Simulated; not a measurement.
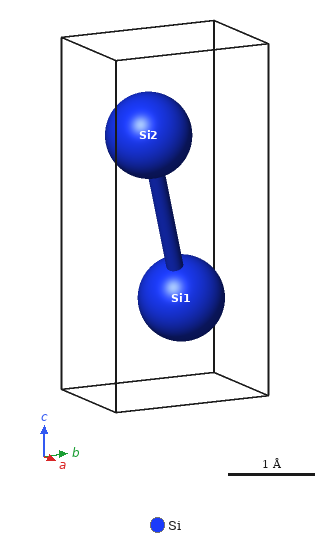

**Figure 1.** The structure as given in the input (ball-and-stick view of the cell of the calculation, seen slightly off an axis; atoms are numbered from 1 in the order of the input). An atom can appear more than once, as a periodic image.

# Geometry relaxation, with input and output: Si

System: Si (P6₃/mmc, 2 atoms in the cell).
Method: DFT, PBEsol, dispersion d4, plane waves, PAW, no spin polarisation.

Figures and captions count atoms from 1; the log counts them from 0 in places.

Log
```
Engine: dft, aarch64-unknown-linux-gnu
Pseudopotentials: kind: paw
Pseudopotential: Si, paw, valence charge 4, recommended cutoff 420 eV (normal), Si.paw
Functional definition: PBEsol
  exchange = pbesol_x
  correlation = pbesol_c
Crystal: 2 atoms, lattice volume = 22.330 Å³
Basis set: ecut = 420 eV, 415 PW (Γ), exchange–correlation on 36×36×60 points (8 copies of the dense FFT grid, shifted against one another)
Bands: 8, of which v1, the nominal top of the filled ones, is band 4 counted from 1 (3 counted from 0)
Symmetry: 24 space group operations
Space group: P63/mmc (ITA 194), of the structure as read, at distance tolerance 2.8e-5 Å
k-points: 165 of 2601
Non-local potential: Si, projectors of the file, l = 0: 2, l = 1: 2, l = 2: 2
PAW form: soft (Blöchl's): semilocal exchange-correlation on the pseudo side does not see the compensation charge
PAW frozen core: Si, regenerated for the run's functional, and the local potential with it (the file was generated under x = pbe(κ = 0.804, μ = 0.2195149727645171), c = pbe(β = 0.06672455060314922))
PAW one-centre angular grid: Si, 110 points (default); XC on 64 Gauss nodes
Initial density: superposition of atomic densities (neutral atoms: chi_scale 0, normalization atom), corrected by the library's trained network
Initial wavefunctions: pseudopotential atomic-orbital guess
Functional: x = pbesol(κ = 0.804, μ = 0.12345679012345678), c = pbesol(β = 0.046)
SCF iter   1: F=—  HF=-1242.394184 eV  |F-HF|=—  |Δ(HF+E_count)|=         —  Δρ=5.50e-3  dr2=4.18e-3  ethr=1.77e-3  ⟨swp⟩=5.1  Hψ=10518  notcnv=0
preconditioner: auto → none  [metal: Δε(μ)=0.059 eV  Ē_g=11.997 eV  σ=0.080 eV  W_gap=0.18  n_scr=2 (ndim 8)  ℏωp=22.2 eV  f_vac=0.000  D(μ)=0.58/eV (n_scr^D=2)  sad-step TF]
SCF iter   2: F=—  HF=-1242.393613 eV  |F-HF|=—  |Δ(HF+E_count)|=   5.71e-4  Δρ=3.32e-3  dr2=1.55e-3  ethr=5.22e-5  ⟨swp⟩=1.0  Hψ=2641  notcnv=0  defer=1
SCF iter   3: F=—  HF=-1242.393247 eV  |F-HF|=—  |Δ(HF+E_count)|=   3.66e-4  Δρ=8.05e-5  dr2=8.43e-7  ethr=1.93e-5  ⟨swp⟩=2.0  Hψ=1942  notcnv=0  defer=1
SCF iter   4: F=—  HF=-1242.393262 eV  |F-HF|=—  |Δ(HF+E_count)|=   1.51e-5  Δρ=1.40e-5  dr2=3.29e-8  ethr=1.05e-8  ⟨swp⟩=2.0  Hψ=1962  notcnv=0  defer=1
iter 5 did not close the SCF: its close was put off for the readings that it lacked (scf_convergence_deferred on its scf_iter line)
SCF iter   5: F=-1242.393262 eV  HF=-1242.393262 eV  |F-HF|=2.85e-10  |Δ(HF+E_count)|=   3.47e-8  Δρ=2.21e-6  dr2=8.62e-10  ethr=4.12e-10  ⟨swp⟩=2.0  Hψ=1930  notcnv=0  defer=1
SCF iter   6: F=-1242.393262 eV  HF=-1242.393262 eV  |F-HF|=6.82e-13  |Δ(HF+E_count)|=  2.28e-10  Δρ=1.32e-7  dr2=2.35e-12  ethr=1.08e-11  ⟨swp⟩=3.8  Hψ=5478  notcnv=0
SCF 1 converged in 6 iterations: F = -1242.393262 eV  dr2 = 2.35e-12
  greatest PAW one-centre occupation: 0.665 electrons in one spin orbital (limit 2), on the Si atom at site 1 (counted from 0), in its partial waves of l = 0
relax step   1: F+E_penalty+E_count = -1242.39326172 eV  Δ(F+E_penalty+E_count) = +0.000e0 eV  max|allowed force component| = 3.701e-16 eV/Å  Δτ_max = 0.0000 Å  P = +31.576 GPa  Ω = 22.330 Å³  fix = [volume]  reactions: volume +31.576 GPa  (6 SCF iters, accepted)
Initial density: handed on by an earlier stage of this run
Initial wavefunctions: pseudopotential atomic-orbital guess (no wavefunctions were taken with the density)
iter 1 solved again at ethr=3.38e-9 eV; its pass at ethr=3.10e-3 eV (dr2=2.71e-7 eV) is discarded
SCF iter   1: F=—  HF=-1242.393243 eV  |F-HF|=—  |Δ(HF+E_count)|=         —  Δρ=8.17e-7  dr2=3.75e-11  ethr=3.38e-9  ⟨swp⟩=3.1  Hψ=14694  notcnv=0
preconditioner: auto → none  [metal: Δε(μ)=0.058 eV  Ē_g=11.992 eV  σ=0.080 eV  W_gap=0.18  n_scr=2 (ndim 8)  ℏωp=22.2 eV  f_vac=0.000  D(μ)=0.58/eV (n_scr^D=2)]
SCF iter   2: F=-1242.393262 eV  HF=-1242.393262 eV  |F-HF|=7.28e-12  |Δ(HF+E_count)|=   1.85e-5  Δρ=4.09e-7  dr2=7.85e-12  ethr=1.00e-12  ⟨swp⟩=7.8  Hψ=7911  notcnv=0
SCF 2 converged in 2 iterations: F = -1242.393262 eV  dr2 = 7.85e-12
relax step   2: F+E_penalty+E_count = -1242.39326172 eV  Δ(F+E_penalty+E_count) = +0.000e0 eV  max|allowed force component| = 3.608e-16 eV/Å  Δτ_max = 0.0000 Å  P = +31.576 GPa  Ω = 22.330 Å³  fix = [volume]  reactions: volume +31.576 GPa  stress off target by 8.99e-2 GPa on what of the cell is left free  SCF on the basis re-selected at this cell (its energy is not comparable with the rows above)  (2 SCF iters)
basis re-selected at this cell: Δ(F+E_penalty+E_count) = +0.000e0 eV, ΔP = -0.000 GPa vs the last step (what re-selecting the basis moved, of the pressure what is left beyond the Pulay correction that the steps carried, after the strain that the cell walked since its last selection, with what the two solves' SCF thresholds leave and, on support functions, any second-order correction that the steps lacked; it is no measure of the basis error at this ecutwfc). This SCF's stress stands 8.99e-2 GPa from its target on what of the cell is left free (relax.cell.stress_tol is 1.10e-1 GPa) and its largest allowed force component is 3.61e-16 eV/Å (relax.f_tol is 5.00e-3 eV/Å): within both
SCF converged after 2 iterations
Free energy (F): -1242.393262 eV
Harris-Foulkes:  -1242.393262 eV  (|F-HF|=7.28e-12)
Internal energy: -1242.380753 eV  (E = F + TS)
E sigma→0 (E₀):  -1242.387007 eV
Entropy (-TS):   -0.012509 eV (-6.254 meV/atom)
Fermi energy:    14.580731 eV
--- Per-component energies (eV) ---
  E_band       = 62.946065
  E_kinetic    = 94.985359
  E_local      = 22.380216  (includes V_loc(G=0)·N_el)
  E_nonlocal   = 51.994429
  E_hartree    = 0.404557
  E_xc         = -116.298072
  E_vxc        = -102.611936  (∫ρ·V_xc dr)
  E_paw        = -997.544440  (= ΣΔE_a)
  E_vpaw       = -4.611130  (= ΣTr[D̂ρ^β])
  E_aug_tail   = 0.000013  (compensation charges beyond the density's cutoff)
  E_ewald      = -297.717435
  E_disp       = -0.648502  (pairwise vdW)
  E_core_change = 0.063121  (= ΣΔE_core)
  E_smearing   = -0.012509  (= −TS)
  E_closure    = -0.000000  (closes the sum)
  Σ components = -1242.393262   (vs F -1242.393262, Δ=0.00e0)
--- Forces (eV/Å), atoms counted from 1 ---
  atom   1  Si    -0.00000000    -0.00000000     0.00000000
  atom   2  Si     0.00000000     0.00000000     0.00000000
  max |Σ_I F_I| component: 3.70e-17 eV/Å
--- Stress (GPa, compression-positive) ---
       31.530878       0.000000       0.000000
        0.000000      31.530878      -0.000000
        0.000000      -0.000000      31.665784
  P = ⅓ Tr σ = 31.5758 GPa (315.758 kbar)
--- Band table (eV; the first three rows and the last of 165) ---
  k-point 0: bands = ["-2.4456", "5.8008", "5.9900", "25.0760", "25.0760", "25.7722", "25.7722", "26.8544"]
  k-point 1: bands = ["-2.3402", "4.1729", "7.8024", "25.1579", "25.1579", "25.1896", "25.8622", "25.8622"]
  k-point 2: bands = ["-2.0246", "2.6436", "9.8845", "22.5454", "25.4034", "25.4034", "26.1293", "26.1293"]
  k-point 164: bands = ["8.2588", "8.4273", "9.4804", "9.8763", "10.8664", "11.5115", "23.2171", "23.5722"]
--- Relaxed structure (1 steps of the walk, 1 accepted, 1 SCFs on fresh bases) ---
  F+E_penalty+E_count = -1242.39326172 eV   max|allowed force component| = 3.608e-16 eV/Å   (the final SCF, on the basis selected at the relaxed cell)
  cell:  # Å, volume = 22.3298 Å³
    - [2.4996326070558172, 2.8867450690142448e-11, 0.0]
    - [-1.2498163035529086, 2.1647453378238297, 0.0]
    - [0.0, 0.0, 4.1266836276]
  atoms:
    - { symbol: Si, position: [0.33333333333333337, 0.6666666666666667, 0.25] }
    - { symbol: Si, position: [0.6666666666666667, 0.33333333333333337, 0.75] }
```

File rho_z.tsv
```
# z_ang	rho[e/angstrom^3]
# format = dft-planar-average/11
# lattice	2.499632607	0.000000000	0.000000000
# lattice	-1.249816304	2.164745338	0.000000000
# lattice	0.000000000	0.000000000	4.126683628
# sites	2
# site	14	-0.000000000	1.443163559	1.031670907
# site	14	1.249816304	0.721581779	3.095012721
0.000000	3.354788e-1
0.137556	3.398315e-1
0.275112	3.503196e-1
0.412668	3.609654e-1
0.550224	3.669916e-1
0.687781	3.681137e-1
0.825337	3.670087e-1
0.962893	3.660265e-1
1.100449	3.660265e-1
1.238005	3.670087e-1
1.375561	3.681137e-1
1.513117	3.669916e-1
1.650673	3.609654e-1
1.788230	3.503196e-1
1.925786	3.398315e-1
2.063342	3.354788e-1
2.200898	3.398315e-1
2.338454	3.503196e-1
2.476010	3.609654e-1
2.613566	3.669916e-1
2.751122	3.681137e-1
2.888679	3.670087e-1
3.026235	3.660265e-1
3.163791	3.660265e-1
3.301347	3.670087e-1
3.438903	3.681137e-1
3.576459	3.669916e-1
3.714015	3.609654e-1
3.851571	3.503196e-1
3.989128	3.398315e-1
```

File v_z.tsv
```
# z_ang	v_es[eV]	v_tot[eV]
# format = dft-planar-average/11
# xc	pbesol
# density_cutoff_ev	1680
# datasets	Si=:simpson_from_first_knot:soft:shift=-540422
# lattice	2.499632607	0.000000000	0.000000000
# lattice	-1.249816304	2.164745338	0.000000000
# lattice	0.000000000	0.000000000	4.126683628
# sites	2
# site	14	-0.000000000	1.443163559	1.031670907
# site	14	1.249816304	0.721581779	3.095012721
0.000000	1.117769e1	-1.778501e-1
0.137556	1.064017e1	-7.726468e-1
0.275112	8.765978e0	-2.786138e0
0.412668	5.463879e0	-6.322060e0
0.550224	1.488879e0	-1.077135e1
0.687781	-2.245820e0	-1.513761e1
0.825337	-5.095710e0	-1.848312e1
0.962893	-6.629615e0	-2.028569e1
1.100449	-6.629615e0	-2.028569e1
1.238005	-5.095710e0	-1.848312e1
1.375561	-2.245820e0	-1.513761e1
1.513117	1.488879e0	-1.077135e1
1.650673	5.463879e0	-6.322060e0
1.788230	8.765978e0	-2.786138e0
1.925786	1.064017e1	-7.726468e-1
2.063342	1.117769e1	-1.778501e-1
2.200898	1.064017e1	-7.726468e-1
2.338454	8.765978e0	-2.786138e0
2.476010	5.463879e0	-6.322060e0
2.613566	1.488879e0	-1.077135e1
2.751122	-2.245820e0	-1.513761e1
2.888679	-5.095710e0	-1.848312e1
3.026235	-6.629615e0	-2.028569e1
3.163791	-6.629615e0	-2.028569e1
3.301347	-5.095710e0	-1.848312e1
3.438903	-2.245820e0	-1.513761e1
3.576459	1.488879e0	-1.077135e1
3.714015	5.463879e0	-6.322060e0
3.851571	8.765978e0	-2.786138e0
3.989128	1.064017e1	-7.726468e-1
```

Trajectory as extended XYZ (Å, eV, eV/Å), 2 frames, from step=1 to step=2
```
2
Lattice="2.4996 0.0000 0.0000 -1.2498 2.1647 0.0000 0.0000 0.0000 4.1267" Properties=species:S:1:pos:R:3:forces:R:3 step=1 energy=-1242.39326 pressure_GPa=31.58
Si    0.0000    1.4432    1.0317    0.0000   0.0000   0.0000
Si    1.2498    0.7216    3.0950    0.0000   0.0000   0.0000
2
Lattice="2.4996 0.0000 0.0000 -1.2498 2.1647 0.0000 0.0000 0.0000 4.1267" Properties=species:S:1:pos:R:3:forces:R:3 step=2 energy=-1242.39326 pressure_GPa=31.58
Si    0.0000    1.4432    1.0317    0.0000   0.0000   0.0000
Si    1.2498    0.7216    3.0950    0.0000   0.0000   0.0000
```

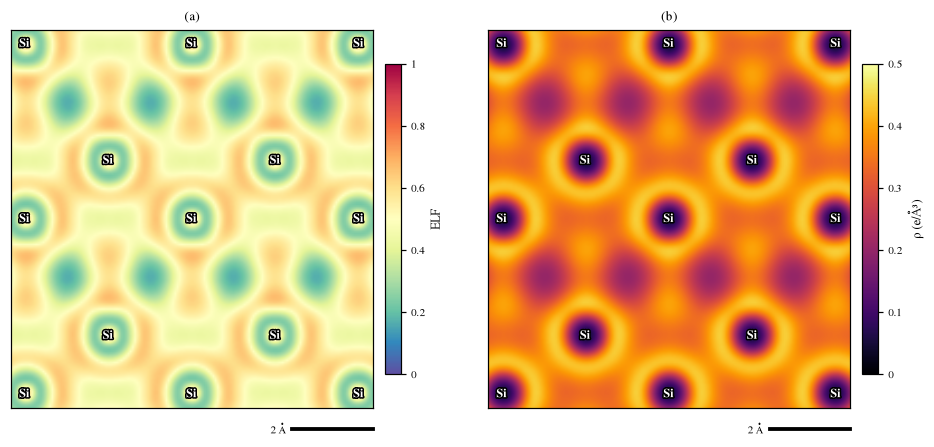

**Figure 2.** (a) electron localisation function; (b) valence charge density (pseudo) on the (110) plane of the conventional cell. The section cuts through Si sites. Si–Si (2.52 Å): ρ at the midpoint is about 0.39 e/Å³, a local maximum along the line; the ELF peaks at about 0.65 between the atoms. Away from the nuclei the density in this plane falls to 0.2 e/Å³ at its lowest. Core electrons are frozen (PAW), so the fields are smoothed inside the atomic spheres.

This output came from the following input.

Input
```yaml
crystal:
  lattice:
    - [2.4996326071, 0.0, 0.0]
    - [-1.2498163036, 2.1647453378, 0.0]
    - [0.0, 0.0, 4.1266836276]
  atoms:
    - { symbol: Si, position: [0.3333333333, 0.6666666667, 0.25] }
    - { symbol: Si, position: [0.6666666667, 0.3333333333, 0.75] }
kpoints:
  mp_grid: { grid: [17, 17, 9] }
scf:
  occupations: { method: fermi_dirac, width: 0.08 }
hamiltonian:
  xc: pbesol
  pseudopotentials: { kind: paw }
  dispersion: d4
output:
  forces: true
  stress: true
  write_density: true
  write_potential: true
  elf: true
  volumetric_format: npy
relax:
  f_tol: 0.005
  max_steps: 30
  cell: { stress_tol: 0.11, fix: [volume] }
```

Launched with:
```bash
dft run input.yaml --threads 1 --pin off --max-ram 2048MiB --backend cpu --events-out ev --progress --plain --runs-dir out
```

Key numbers

| quantity | value |
| --- | --- |
| outcome | converged |
| space group (tolerance 0.01 Å) | P6₃/mmc (194) |
| electrons treated | 8 |
| free energy | −1242.3933 eV |
| Fermi energy | 14.581 eV |
| pressure | 31.58 GPa |
| final volume | 22.33 Å³ |
| largest force (length of the vector) at the end | under 0.001 eV/Å |
| final cell | a = 2.500 Å, b = 2.500 Å, c = 4.127 Å, α = 90.00°, β = 90.00°, γ = 120.00° |
| hardware | 1 thread of Arm Neoverse V1, 112 GiB of memory available, shared host |
| wall time | 5.9 s |
| peak memory | 0.32 GiB |

Notes

Settings chosen away from the usual ones: hamiltonian.dispersion = "d4". The cell is under a pressure of 32 GPa at this level, so it is not at its equilibrium volume.
